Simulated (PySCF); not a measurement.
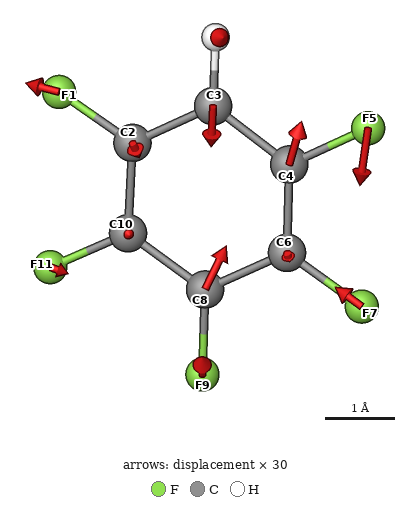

This is a relaxation of C6HF5. The starting structure is drawn; red arrows show the displacements, 30 times their true length. The two geometries are superimposed by the best rigid fit.

The picture is a ball-and-stick view, seen at a tilt.

The start comes from GFN2-xTB. Its atoms were then displaced at random by about 0.01 Å.

Method: PySCF 2.14.0, density-fitted response routines, PBE0-D3(BJ)/def2-TZVP geometry optimisation, gas phase. 

What did the optimiser do to the structure, and how much energy did it gain?

The energy falls by 11.3 kJ/mol in 7 geometry steps. An F atom moves most after the best rigid fit: 0.031 Å. By element the largest moves are F 0.031 Å, C 0.024 Å, H 0.017 Å. Near-neighbour distances that change, for instance: C–F 1.363 → 1.328 Å, C–C 1.356 → 1.385 Å, C–H 1.053 → 1.082 Å, C–F 1.304 → 1.328 Å. Among the angles between lasting bonds that change: C–C–F 116.4° → 120.0°, C–C–H 122.9° → 120.6°, C–C–C 116.5° → 118.8°. Cost: 18 min on 2 threads of Intel(R) Xeon(R) Processor @ 2.50GHz, with other jobs on the host.
